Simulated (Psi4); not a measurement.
## Single-point calculation of SiH3O (part 1 of 2)

SiH3O, multiplicity 2, computed with CCSD(T)/pcseg-1, UHF (Psi4 1.11).

The geometry comes from this level: GFN2-xTB.

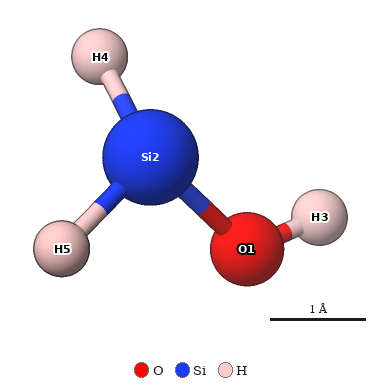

The structure (ball-and-stick view, seen at a tilt; atoms are numbered from 1 in the order of the input).

The input (job.inp):
```
memory 1.6 GB

molecule m {
  0 2
  O      0.557310    -0.433760     0.798460
  Si     0.001930     0.341950    -0.533940
  H      0.725690    -1.370660     0.814800
  H     -1.244820    -0.253580    -1.000760
  H     -0.040110     1.716040    -0.078560
}

set globals {
  reference uhf
  scf_type  pk
  soscf     true
}

energy("ccsd(t)/pcseg-1")
print_variables()
```

Run on 1 thread of Intel Xeon (Granite Rapids), 64 GiB of memory available, shared host.

Run as:
```bash
psi4 -n 1 job.inp job.out
```

The program's output:
```
Psi4 1.11 release

   => Loading Basis Set <=

    Name: PCSEG-1
    Role: ORBITAL
    Keyword: BASIS

         ---------------------------------------------------------
                                   SCF
                              UHF Reference
                        1 Threads,   1525 MiB Core
         ---------------------------------------------------------

  ==> Geometry <==

    Molecular point group: c1
    Full point group: C1

    Geometry (in Angstrom), charge = 0, multiplicity = 2:

       Center              X                  Y                   Z               Mass
    ------------   -----------------  -----------------  -----------------  -----------------
         O            0.378472917195    -0.491665221588     0.850237298216    15.994914619570
         SI          -0.176907082805     0.284044778412    -0.482162701784    27.976926534650
         H            0.546852917195    -1.428565221588     0.866577298216     1.007825032230
         H           -1.423657082805    -0.311485221588    -0.948982701784     1.007825032230
         H           -0.218947082805     1.658134778412    -0.026782701784     1.007825032230

  Running in c1 symmetry.

  Rotational constants: A =      3.85162  B =      0.51456  C =      0.47429 [cm^-1]
  Rotational constants: A = 115468.65397  B =  15426.06074  C =  14218.99143 [MHz]
  Nuclear repulsion =   58.013667488630723

  Charge       = 0
  Multiplicity = 2
  Electrons    = 25
  Nalpha       = 13
  Nbeta        = 12

  ==> Algorithm <==

  SCF Algorithm Type is PK.
  DIIS enabled.
  MOM disabled.
  Fractional occupation disabled.
  Guess Type is SAD.
  Energy threshold   = 1.00e-08
  Density threshold  = 1.00e-08
  Integral threshold = 1.00e-12

  ==> Primary Basis <==

  Basis Set: PCSEG-1
    Blend: PCSEG-1
    Number of shells: 23
    Number of basis functions: 47
    Number of Cartesian functions: 49
    Spherical Harmonics?: true
    Max angular momentum: 2

  ==> Integral Setup <==

  Using in-core PK algorithm.
   Calculation information:
      Number of atoms:                   5
      Number of AO shells:              23
      Number of primitives:             50
      Number of atomic orbitals:        49
      Number of basis functions:        47

      Integral cutoff                 1.00e-12
      Number of threads:                 1

  Performing in-core PK
  Using 1273512 doubles for integral storage.
  We computed 37896 shell quartets total.
  Whereas there are 38226 unique shell quartets.

  ==> DiskJK: Disk-Based J/K Matrices <==

    J tasked:                  Yes
    K tasked:                  Yes
    wK tasked:                  No
    Memory [MiB]:             1144
    Schwarz Cutoff:          1E-12

  Minimum eigenvalue in the overlap matrix is 2.2513559684E-02.
  Reciprocal condition number of the overlap matrix is 5.5556753416E-03.
    Using symmetric orthogonalization.

  ==> Pre-Iterations <==

  SCF Guess: Superposition of Atomic Densities via on-the-fly atomic UHF (no occupation information).

   -------------------------
    Irrep   Nso     Nmo
   -------------------------
     A         47      47
   -------------------------
    Total      47      47
   -------------------------

  ==> Iterations <==

                        Total Energy        Delta E     RMS |[F,P]|

   @UHF iter SAD:  -364.79283959921383   -3.64793e+02   0.00000e+00
   @UHF iter   1:  -365.39553408652932   -6.02694e-01   9.31868e-03 DIIS/ADIIS
   @UHF iter   2:  -365.45126360253767   -5.57295e-02   6.18499e-03 DIIS/ADIIS
   @UHF iter   3:  -365.48230381926521   -3.10402e-02   7.58736e-04 SOSCF, nmicro=5
   @UHF iter   4:  -365.48370140737552   -1.39759e-03   1.80241e-05 SOSCF, nmicro=5
   @UHF iter   5:  -365.48370231311031   -9.05735e-07   6.13931e-07 SOSCF, nmicro=5
   @UHF iter   6:  -365.48370231421080   -1.10049e-09   2.95705e-08 SOSCF, nmicro=5
   @UHF iter   7:  -365.48370231421262   -1.81899e-12   1.46935e-09 SOSCF, nmicro=conv
  Energy and wave function converged.

  ==> Post-Iterations <==

   @Spin Contamination Metric:   2.817479942E-03
   @S^2 Expected:                7.500000000E-01
   @S^2 Observed:                7.528174799E-01
   @S   Expected:                5.000000000E-01
   @S   Observed:                5.000000000E-01

    Orbital Energies [Eh]
    ---------------------

    Alpha Occupied:

       1A    -68.775217     2A    -20.541254     3A     -6.143188
       4A     -4.264392     5A     -4.256222     6A     -4.254685
       7A     -1.354119     8A     -0.772793     9A     -0.642922
      10A     -0.566142    11A     -0.552906    12A     -0.483144
      13A     -0.318781

    Alpha Virtual:

      14A      0.104602    15A      0.163685    16A      0.190964
      17A      0.200623    18A      0.283471    19A      0.309800
      20A      0.331812    21A      0.476654    22A      0.632678
      23A      0.660967    24A      0.714825    25A      0.789822
      26A      0.936041    27A      0.937683    28A      1.080680
      29A      1.160820    30A      1.207851    31A      1.286696
      32A      1.387445    33A      1.744458    34A      1.962364
      35A      2.108908    36A      2.161269    37A      2.214534
      38A      2.272204    39A      2.311531    40A      2.631374
      41A      2.691001    42A      2.765675    43A      2.906200
      44A      2.911089    45A      3.078970    46A      3.295661
      47A      3.894338

    Beta Occupied:

       1A    -68.769255     2A    -20.536758     3A     -6.134663
       4A     -4.252813     5A     -4.251141     6A     -4.242429
       7A     -1.342535     8A     -0.755561     9A     -0.615702
      10A     -0.548093    11A     -0.522849    12A     -0.469983

    Beta Virtual:

      13A      0.059195    14A      0.121290    15A      0.181015
      16A      0.203071    17A      0.218692    18A      0.301457
      19A      0.328467    20A      0.384839    21A      0.498558
      22A      0.644345    23A      0.680661    24A      0.754694
      25A      0.829694    26A      0.943748    27A      0.990942
      28A      1.088645    29A      1.172289    30A      1.219148
      31A      1.297457    32A      1.394325    33A      1.748201
      34A      1.965467    35A      2.114336    36A      2.168806
      37A      2.223981    38A      2.277408    39A      2.317828
      40A      2.640477    41A      2.697551    42A      2.770118
      43A      2.911294    44A      2.916868    45A      3.083191
      46A      3.300217    47A      3.896338

    Final Occupation by Irrep:
              A
    DOCC [    12 ]
    SOCC [     1 ]
    NA   [    13 ]
    NB   [    12 ]

  @UHF Final Energy:  -365.48370231421262

   => Energetics <=

    Nuclear Repulsion Energy =             58.0136674886307233
    One-Electron Energy =                -621.6271914406754604
    Two-Electron Energy =                 198.1298216378320944
    Total Energy =                       -365.4837023142126213

  UHF NO Occupations:
  HONO-2 :   11  A 1.9998138
  HONO-1 :   12  A 1.9988781
  HONO-0 :   13  A 1.0000000
  LUNO+0 :   14  A 0.0011219
  LUNO+1 :   15  A 0.0001862
  LUNO+2 :   16  A 0.0000532
  LUNO+3 :   17  A 0.0000279

Computation Completed

Properties will be evaluated at   0.000000,   0.000000,   0.000000 [a0]

Properties computed using the SCF density matrix

 Multipole Moments:

 ------------------------------------------------------------------------------------
     Multipole            Electronic (a.u.)      Nuclear  (a.u.)        Total (a.u.)
 ------------------------------------------------------------------------------------

 L = 1.  Multiply by 2.5417464519 to convert [e a0] to [Debye]
 Dipole X            :          0.9959505           -1.0292716           -0.0333211
 Dipole Y            :         -0.3922656           -0.0729633           -0.4652289
 Dipole Z            :         -0.2925300           -0.1087869           -0.4013169
 Magnitude           :                                                    0.6153077

 ------------------------------------------------------------------------------------

	total time  =          1 seconds =       0.02 minutes
 MINTS: Wrapper to libmints.

   Calculation information:
      Number of threads:                 1
      Number of atoms:                   5
      Number of AO shells:              23
      Number of SO shells:              23
      Number of primitives:             50
      Number of atomic orbitals:        49
      Number of basis functions:        47

      Number of irreps:                  1
      Integral cutoff                 1.00e-12
      Number of functions per irrep: [  47 ]

 OEINTS: Overlap, kinetic, potential, dipole, and quadrupole integrals
         stored in file 35.

      Computing two-electron integrals...done
      Computed 615861 non-zero two-electron integrals.
        Stored in file 33.

	Wfn Parameters:
	--------------------
	Wavefunction         = CCSD_T
	Number of irreps     = 1
	Number of MOs        = 47
	Number of active MOs = 47
	AO-Basis             = NONE
	Semicanonical        = false
	Reference            = UHF
	Print Level          = 1

	IRREP	# MOs	# FZDC	# DOCC	# SOCC	# VIRT	# FZVR
	-----	-----	------	------	------	------	------
	 A	   47	    0	    12	    1	    34	    0
	Transforming integrals...
	IWL integrals will be deleted.
	(OO|OO)...
	Presorting SO-basis two-electron integrals.
	Sorting File: SO Ints (nn|nn) nbuckets = 1
	Constructing frozen core operators
	Starting AA/AB first half-transformation.
	Sorting AA/AB half-transformed integrals.
	Starting BB first half-transformation.
	Sorting BB half-transformed integrals.
	First half integral transformation complete.
	Starting AA second half-transformation.
	Starting AB second half-transformation.
	Starting BB second half-transformation.
	Two-electron integral transformation complete.
	(OO|OV)...
	Starting AA second half-transformation.
	Starting AB second half-transformation.
	Starting BB second half-transformation.
	Two-electron integral transformation complete.
	(OO|VV)...
	Starting AA second half-transformation.
	Starting AB second half-transformation.
	Starting BB second half-transformation.
	Two-electron integral transformation complete.
	(OV|OO)...
	Starting AA/AB first half-transformation.
	Sorting AA/AB half-transformed integrals.
	Starting BB first half-transformation.
	Sorting BB half-transformed integrals.
	First half integral transformation complete.
	Starting AA second half-transformation.
	Starting AB second half-transformation.
	Starting BB second half-transformation.
	Two-electron integral transformation complete.
	(OV|OV)...
	Starting AA second half-transformation.
	Starting AB second half-transformation.
	Starting BB second half-transformation.
	Two-electron integral transformation complete.
	(OV|VV)...
	Starting AA second half-transformation.
	Starting AB second half-transformation.
	Starting BB second half-transformation.
	Two-electron integral transformation complete.
	(VV|OO)...
	Starting AA/AB first half-transformation.
	Sorting AA/AB half-transformed integrals.
	Starting BB first half-transformation.
	Sorting BB half-transformed integrals.
	First half integral transformation complete.
	Starting AA second half-transformation.
	Starting AB second half-transformation.
	Starting BB second half-transformation.
	Two-electron integral transformation complete.
	(VV|OV)...
	Starting AA second half-transformation.
	Starting AB second half-transformation.
	Starting BB second half-transformation.
	Two-electron integral transformation complete.
	(VV|VV)...
	Starting AA second half-transformation.
	Starting AB second half-transformation.
	Starting BB second half-transformation.
	Two-electron integral transformation complete.
	Frozen core energy     =      0.00000000000000

	Size of irrep 0 of <AB|CD> integrals:      0.315 (MW) /      2.518 (MB)
	Total:                                     0.315 (MW) /      2.518 (MB)

	Size of irrep 0 of <ab|cd> integrals:      0.354 (MW) /      2.832 (MB)
	Total:                                     0.354 (MW) /      2.832 (MB)
```

Cost: the Psi4 run behind this (5 atoms in its input) needed 14 s (wall time) on one thread of Intel Xeon 6975P-C (Granite Rapids). The machine was shared with other jobs, which can slow a run.
